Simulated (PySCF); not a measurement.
**C₃H₂F (charge +1): geometry relaxation**

The run: geometry relaxation of C₃H₂F, charge +1, SMILES Fc1c[cH+]1. Method and program: OLYP/4-31G, RKS, dispersion D4 (PySCF 2.14.0).

The geometry comes from this level: GFN2-xTB. Figures and captions count atoms from 1; the log counts them from 0 in places.

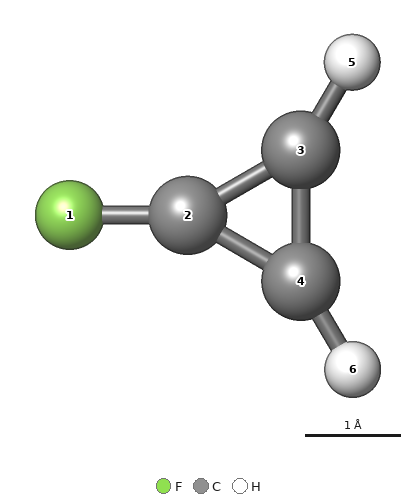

The input geometry (ball-and-stick view, seen at a tilt; atoms are numbered from 1 in the order of the input). Bond lengths as drawn: C–C 1.38 Å, C–F 1.25 Å and C–H 1.08 Å.

## Key numbers

- outcome: converged
- total energy: −214.633786 hartree
- dispersion energy: −0.015423 hartree
- basis functions: 40
- HOMO: −15.59 eV
- LUMO: −9.40 eV
- hardware: 1 thread of Arm Neoverse V2, 128 GiB of memory available, shared host
- wall time: 17 s
- peak memory: 0.46 GiB

## Remarks

Settings chosen away from the usual ones: tied set to false; guess set to sap (from minao); diis_space set to 16; cart set to true.

## Input file (run.py)
```python
from pyscf import gto, dft
from pyscf.geomopt.geometric_solver import kernel as optimise

mol = gto.Mole()
mol.atom = '''
F     -0.881916    -3.463887     1.365818
C     -0.336428    -1.323810     0.521980
C      1.247540     0.231888    -0.861640
C     -0.876984     1.225072     0.288051
H      2.910386     0.501042    -2.002732
H     -2.062579     2.829714     0.688541
'''
mol.charge = 1
mol.basis = '4-31g'
mol.verbose = 3
mol.cart = True
mol.unit = 'bohr'
mol.max_memory = 1860
mol.build()

mf = dft.RKS(mol, xc='olyp')
mf = mf.density_fit(auxbasis='aug-cc-pvtz-jkfit')
mf.diis_space = 16
mf.disp = 'd4'
mf.init_guess = 'sap'
converged, mol_eq = optimise(mf, maxsteps=100, coordsys='dlc')
print('converged:', converged)
print(mol_eq.tostring())

mf.reset(mol_eq)
mol = mol_eq
mf.kernel()
e_final = mf.e_tot
print(f'total energy: {e_final:.8f} hartree')
```

Launch command:
```bash
OMP_NUM_THREADS=1 python run.py
```

## What the program printed
```
#|     Arguments passed to driver run_optimizer():      |#
coordsys                  dlc
customengine              <pyscf.geomopt.geometric_solver.PySCFEngine object>
maxiter                   100
----------------------------------------------------------
Custom engine selected.
Bonds will be generated from interatomic distances less than 1.20 times sum of covalent radii
12 internal coordinates being used (instead of 18 Cartesians)
Internal coordinate system (atoms numbered from 1):
Distance 1-2
Distance 2-3
Distance 2-4
Distance 3-4
Distance 3-5
Distance 4-6
Angle 1-2-3
Angle 1-2-4
Angle 2-3-5
Angle 4-3-5
Angle 2-4-6
Angle 3-4-6
Out-of-Plane 2-3-4-1
Out-of-Plane 3-2-4-5
Out-of-Plane 4-2-3-6
Dihedral 1-2-3-4
Dihedral 1-2-3-5
Dihedral 4-2-3-5
Dihedral 1-2-4-3
Dihedral 1-2-4-6
Dihedral 3-2-4-6
Dihedral 2-3-4-6
Dihedral 5-3-4-2
Dihedral 5-3-4-6
<class 'geometric.internal.Distance'> : 6
<class 'geometric.internal.Angle'> : 6
<class 'geometric.internal.OutOfPlane'> : 3
<class 'geometric.internal.Dihedral'> : 9
> ===== Optimization Info: ====
> Job type: Energy minimization
> Maximum number of optimization cycles: 100
> Initial / maximum trust radius (Angstrom): 0.100 / 0.300
> Convergence Criteria:
> Will converge when all 5 criteria are reached:
>  |Delta-E| < 1.00e-06
>  RMS-Grad  < 3.00e-04
>  Max-Grad  < 4.50e-04
>  RMS-Disp  < 1.20e-03
>  Max-Disp  < 1.80e-03
> === End Optimization Info ===

Geometry optimization cycle 1
Cartesian coordinates (Angstrom)
 Atom        New coordinates             dX        dY        dZ
   F  -0.466690  -1.833010   0.722760    0.000000  0.000000  0.000000
   C  -0.178030  -0.700530   0.276220    0.000000  0.000000  0.000000
   C   0.660170   0.122710  -0.455960    0.000000  0.000000  0.000000
   C  -0.464080   0.648280   0.152430    0.000000  0.000000 -0.000000
   H   1.540110   0.265140  -1.059800    0.000000  0.000000  0.000000
   H  -1.091470   1.497420   0.364360    0.000000  0.000000  0.000000
Found SAP basis sapgrasplarge

WARN: SAP basis coefficients must be equal or closeto total electronic charge: -29.0 !≃ 28
Check fails with value 1.0

converged SCF energy = -214.630916825434
--------------- DFRKS_Scanner gradients ---------------
         x                y                z
0 F     0.0131698922     0.0517521681    -0.0203339531
1 C    -0.0141000847    -0.0558207974     0.0219103215
2 C    -0.0043418697     0.0080883304     0.0010203859
3 C     0.0070095098     0.0024649479    -0.0051187394
4 H    -0.0023346310    -0.0025761110     0.0020777507
5 H     0.0006538354    -0.0038028148     0.0004476256
----------------------------------------------
cycle 1: E = -214.630916825  dE = -214.631  norm(grad) = 0.0851954
Step    0 : Gradient = 3.478e-02/6.160e-02 (rms/max) Energy = -214.6309168254
Hessian Eigenvalues: 2.32456e-02 2.32652e-02 2.36335e-02 ... 4.38050e-01 4.84547e-01 8.28344e-01

Geometry optimization cycle 2
Cartesian coordinates (Angstrom)
 Atom        New coordinates             dX        dY        dZ
   F  -0.473979  -1.861454   0.733995   -0.007289 -0.028444  0.011235
   C  -0.176965  -0.695896   0.274501    0.001065  0.004634 -0.001719
   C   0.663965   0.120945  -0.458060    0.003796 -0.001765 -0.002100
   C  -0.467722   0.650230   0.154351   -0.003642  0.001950  0.001921
   H   1.545278   0.276102  -1.065646    0.005168  0.010962 -0.005846
   H  -1.090567   1.510083   0.360869    0.000903  0.012662 -0.003491
converged SCF energy = -214.633540931932
--------------- DFRKS_Scanner gradients ---------------
         x                y                z
0 F     0.0032108574     0.0126164023    -0.0049137815
1 C    -0.0040333319    -0.0160819859     0.0062920734
2 C    -0.0017180865     0.0038571336     0.0002782462
3 C     0.0030153791     0.0014697705    -0.0022997668
4 H     0.0003651679    -0.0011744408     0.0000099927
5 H    -0.0007845292    -0.0005724586     0.0006381059
----------------------------------------------
cycle 2: E = -214.633540932  dE = -0.00262411  norm(grad) = 0.0233544
Step    1 : Displace = 1.534e-02/3.144e-02 (rms/max) Trust = 1.000e-01 (=) Grad = 9.534e-03/1.773e-02 (rms/max) E (change) = -214.6335409319 (-2.624e-03) Quality = 1.222
Hessian Eigenvalues: 2.32456e-02 2.32652e-02 2.36335e-02 ... 4.24862e-01 4.86145e-01 6.62482e-01

Geometry optimization cycle 3
Cartesian coordinates (Angstrom)
 Atom        New coordinates             dX        dY        dZ
   F  -0.476331  -1.870697   0.737623   -0.002352 -0.009243  0.003628
   C  -0.176540  -0.693987   0.273827    0.000425  0.001908 -0.000675
   C   0.665013   0.118191  -0.458150    0.001048 -0.002754 -0.000090
   C  -0.469653   0.649087   0.155878   -0.001931 -0.001143  0.001527
   H   1.543927   0.283069  -1.066352   -0.001351  0.006966 -0.000706
   H  -1.086406   1.514348   0.357184    0.004161  0.004265 -0.003685
converged SCF energy = -214.633775387572
--------------- DFRKS_Scanner gradients ---------------
         x                y                z
0 F     0.0003929661     0.0015128436    -0.0005486801
1 C    -0.0005046141    -0.0021092559     0.0008150939
2 C    -0.0002710395     0.0010021608    -0.0000191761
3 C     0.0006291835     0.0004942141    -0.0005267853
4 H     0.0001394054    -0.0005171656     0.0000115723
5 H    -0.0003316462    -0.0002649357     0.0002723803
----------------------------------------------
cycle 3: E = -214.633775388  dE = -0.000234456  norm(grad) = 0.00326333
Step    2 : Displace = 6.116e-03/1.020e-02 (rms/max) Trust = 1.414e-01 (+) Grad = 1.332e-03/2.317e-03 (rms/max) E (change) = -214.6337753876 (-2.345e-04) Quality = 1.134
Hessian Eigenvalues: 2.32454e-02 2.32650e-02 2.36335e-02 ... 4.24863e-01 4.85382e-01 6.39042e-01

Geometry optimization cycle 4
Cartesian coordinates (Angstrom)
 Atom        New coordinates             dX        dY        dZ
   F  -0.476921  -1.873031   0.738533   -0.000591 -0.002334  0.000910
   C  -0.176689  -0.694461   0.274052   -0.000149 -0.000474  0.000226
   C   0.664926   0.116894  -0.457825   -0.000087 -0.001297  0.000325
   C  -0.470108   0.648069   0.156416   -0.000456 -0.001017  0.000538
   H   1.542693   0.286535  -1.066335   -0.001233  0.003466  0.000017
   H  -1.083891   1.516004   0.355169    0.002516  0.001656 -0.002016
converged SCF energy = -214.633784824402
--------------- DFRKS_Scanner gradients ---------------
         x                y                z
0 F    -0.0000505287    -0.0002500165     0.0001397445
1 C     0.0000696974     0.0001952642    -0.0000782232
2 C    -0.0000917082     0.0003237211     0.0000109538
3 C     0.0002018510     0.0001426263    -0.0001669061
4 H     0.0000611282    -0.0002008016    -0.0000063315
5 H    -0.0001365168    -0.0000923186     0.0001051218
----------------------------------------------
cycle 4: E = -214.633784824  dE = -9.43683e-06  norm(grad) = 0.00064674
Step    3 : Displace = 2.481e-03/3.679e-03 (rms/max) Trust = 2.000e-01 (+) Grad = 2.640e-04/3.366e-04 (rms/max) E (change) = -214.6337848244 (-9.437e-06) Quality = 1.092
Hessian Eigenvalues: 2.32423e-02 2.32633e-02 2.36335e-02 ... 4.26654e-01 4.86104e-01 7.40901e-01

Geometry optimization cycle 5
Cartesian coordinates (Angstrom)
 Atom        New coordinates             dX        dY        dZ
   F  -0.477059  -1.873579   0.738744   -0.000138 -0.000547  0.000211
   C  -0.176831  -0.694961   0.274271   -0.000142 -0.000500  0.000219
   C   0.664799   0.116248  -0.457617   -0.000127 -0.000646  0.000208
   C  -0.470270   0.647497   0.156658   -0.000161 -0.000573  0.000242
   H   1.542022   0.288131  -1.066255   -0.000672  0.001596  0.000080
   H  -1.082651   1.516675   0.354209    0.001240  0.000671 -0.000960
converged SCF energy = -214.633785918103
--------------- DFRKS_Scanner gradients ---------------
         x                y                z
0 F    -0.0000565755    -0.0002854405     0.0001500705
1 C     0.0000956232     0.0003248837    -0.0001201820
2 C    -0.0000282439     0.0001083813     0.0000124520
3 C     0.0000653357     0.0000428674    -0.0000536739
4 H     0.0000198442    -0.0000540964    -0.0000103058
5 H    -0.0000421444    -0.0000180551     0.0000260447
----------------------------------------------
cycle 5: E = -214.633785918  dE = -1.0937e-06  norm(grad) = 0.000514032
Step    4 : Displace = 1.117e-03/1.733e-03 (rms/max) Trust = 2.828e-01 (+) Grad = 2.099e-04/3.594e-04 (rms/max) E (change) = -214.6337859181 (-1.094e-06) Quality = 1.163
Hessian Eigenvalues: 2.32205e-02 2.32601e-02 2.36335e-02 ... 4.24864e-01 4.86495e-01 6.82055e-01

Geometry optimization cycle 6
Cartesian coordinates (Angstrom)
 Atom        New coordinates             dX        dY        dZ
   F  -0.477077  -1.873652   0.738771   -0.000018 -0.000073  0.000027
   C  -0.176918  -0.695270   0.274407   -0.000087 -0.000309  0.000135
   C   0.664719   0.115914  -0.457509   -0.000080 -0.000334  0.000108
   C  -0.470341   0.647195   0.156777   -0.000071 -0.000302  0.000120
   H   1.541689   0.288865  -1.066198   -0.000332  0.000734  0.000057
   H  -1.082063   1.516959   0.353762    0.000588  0.000284 -0.000447
converged SCF energy = -214.633786168349
--------------- DFRKS_Scanner gradients ---------------
         x                y                z
0 F     0.0000051397    -0.0000496155     0.0000548213
1 C     0.0000338176     0.0000972386    -0.0000244738
2 C     0.0000057566     0.0000226435     0.0000043210
3 C     0.0000061885     0.0000141183    -0.0000070147
4 H     0.0000021794     0.0000159309    -0.0000123976
5 H     0.0000007397     0.0000181876    -0.0000108043
----------------------------------------------
cycle 6: E = -214.633786168  dE = -2.50246e-07  norm(grad) = 0.000135658
```

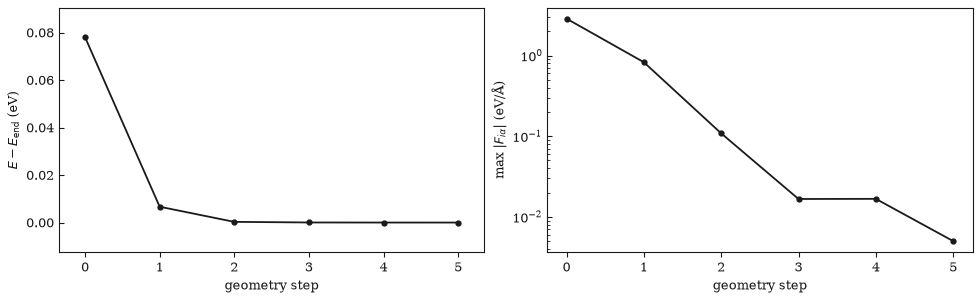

Progress of the relaxation, step by step (steps are counted from 0).

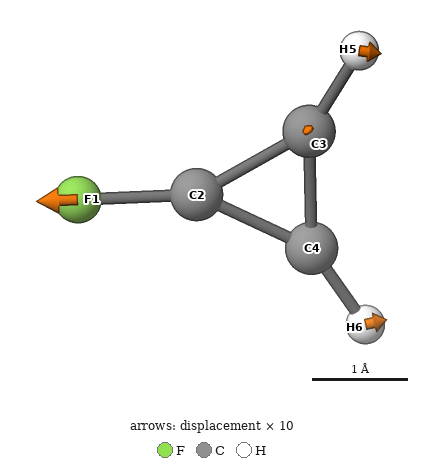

The starting structure with the displacements as orange arrows, magnified 10 times (ball-and-stick view, seen at a tilt). The two geometries are laid on each other by the best rigid fit. The largest move after the best rigid fit is that of F1, 0.045 Å. By element the largest moves are F 0.045 Å, H 0.025 Å, C 0.008 Å. Among the contacts that change: F1–C2 1.251 → 1.302 Å, C3–C4 1.382 → 1.396 Å, C2–C3 1.384 → 1.379 Å, C3–H5 1.077 → 1.081 Å. Among the angles that change: C2–C3–H5 150.5° → 152.6°. Over 5 geometry steps the energy falls by 0.078 eV. Largest force component: 2.9 eV/Å at the start, 0.005 eV/Å at the end. (Atoms are counted from 1 in the order of the input.)

```
Step    5 : Displace = 5.239e-04/8.079e-04 (rms/max) Trust = 3.000e-01 (+) Grad = 5.538e-05/1.058e-04 (rms/max) E (change) = -214.6337861683 (-2.502e-07) Quality = 1.085
Hessian Eigenvalues: 2.32205e-02 2.32601e-02 2.36335e-02 ... 4.24864e-01 4.86495e-01 6.82055e-01
Converged! =D

converged: True
F          -0.47707689       -1.87365179        0.73877058
C          -0.17691783       -0.69527003        0.27440677
C           0.66471939        0.11591367       -0.45750873
C          -0.47034088        0.64719474        0.15677740
H           1.54168947        0.28886476       -1.06619814
H          -1.08206321        1.51695870        0.35376165
Found SAP basis sapgrasplarge

WARN: SAP basis coefficients must be equal or closeto total electronic charge: -29.0 !≃ 28
Check fails with value 1.0

converged SCF energy = -214.633786168354
total energy: -214.63378617 hartree
```

## Trajectory as extended XYZ (Å, eV, eV/Å), 6 frames, from step=0 to step=5
```
6
Properties=species:S:1:pos:R:3:forces:R:3 step=0 energy=-5840.40478
F    -0.4667   -1.8330    0.7228   -0.6772  -2.6612   1.0456
C    -0.1780   -0.7005    0.2762    0.7251   2.8704  -1.1267
C     0.6602    0.1227   -0.4560    0.2233  -0.4159  -0.0525
C    -0.4641    0.6483    0.1524   -0.3604  -0.1268   0.2632
H     1.5401    0.2651   -1.0598    0.1201   0.1325  -0.1068
H    -1.0915    1.4974    0.3644   -0.0336   0.1955  -0.0230
6
Properties=species:S:1:pos:R:3:forces:R:3 step=1 energy=-5840.47618
F    -0.4740   -1.8615    0.7340   -0.1651  -0.6488   0.2527
C    -0.1770   -0.6959    0.2745    0.2074   0.8270  -0.3236
C     0.6640    0.1209   -0.4581    0.0883  -0.1983  -0.0143
C    -0.4677    0.6502    0.1544   -0.1551  -0.0756   0.1183
H     1.5453    0.2761   -1.0656   -0.0188   0.0604  -0.0005
H    -1.0906    1.5101    0.3609    0.0403   0.0294  -0.0328
6
Properties=species:S:1:pos:R:3:forces:R:3 step=2 energy=-5840.48256
F    -0.4763   -1.8707    0.7376   -0.0202  -0.0778   0.0282
C    -0.1765   -0.6940    0.2738    0.0259   0.1085  -0.0419
C     0.6650    0.1182   -0.4582    0.0139  -0.0515   0.0010
C    -0.4697    0.6491    0.1559   -0.0324  -0.0254   0.0271
H     1.5439    0.2831   -1.0664   -0.0072   0.0266  -0.0006
H    -1.0864    1.5143    0.3572    0.0171   0.0136  -0.0140
6
Properties=species:S:1:pos:R:3:forces:R:3 step=3 energy=-5840.48282
F    -0.4769   -1.8730    0.7385    0.0026   0.0129  -0.0072
C    -0.1767   -0.6945    0.2741   -0.0036  -0.0100   0.0040
C     0.6649    0.1169   -0.4578    0.0047  -0.0166  -0.0006
C    -0.4701    0.6481    0.1564   -0.0104  -0.0073   0.0086
H     1.5427    0.2865   -1.0663   -0.0031   0.0103   0.0003
H    -1.0839    1.5160    0.3552    0.0070   0.0047  -0.0054
6
Properties=species:S:1:pos:R:3:forces:R:3 step=4 energy=-5840.48285
F    -0.4771   -1.8736    0.7387    0.0029   0.0147  -0.0077
C    -0.1768   -0.6950    0.2743   -0.0049  -0.0167   0.0062
C     0.6648    0.1162   -0.4576    0.0015  -0.0056  -0.0006
C    -0.4703    0.6475    0.1567   -0.0034  -0.0022   0.0028
H     1.5420    0.2881   -1.0663   -0.0010   0.0028   0.0005
H    -1.0827    1.5167    0.3542    0.0022   0.0009  -0.0013
6
Properties=species:S:1:pos:R:3:forces:R:3 step=5 energy=-5840.48286
F    -0.4771   -1.8737    0.7388   -0.0003   0.0026  -0.0028
C    -0.1769   -0.6953    0.2744   -0.0017  -0.0050   0.0013
C     0.6647    0.1159   -0.4575   -0.0003  -0.0012  -0.0002
C    -0.4703    0.6472    0.1568   -0.0003  -0.0007   0.0004
H     1.5417    0.2889   -1.0662   -0.0001  -0.0008   0.0006
H    -1.0821    1.5170    0.3538    0.0000  -0.0009   0.0006
```

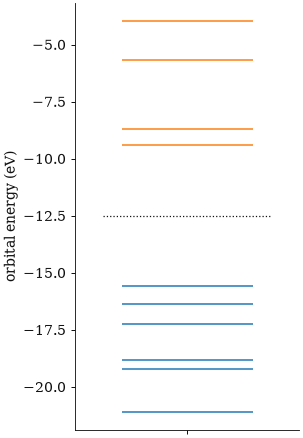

Orbital energies near the frontier; the dotted line parts filled from empty levels, and levels within 0.02 eV of each other stand side by side. Highest filled −15.59 eV, lowest empty −9.40 eV, 6.19 eV apart.
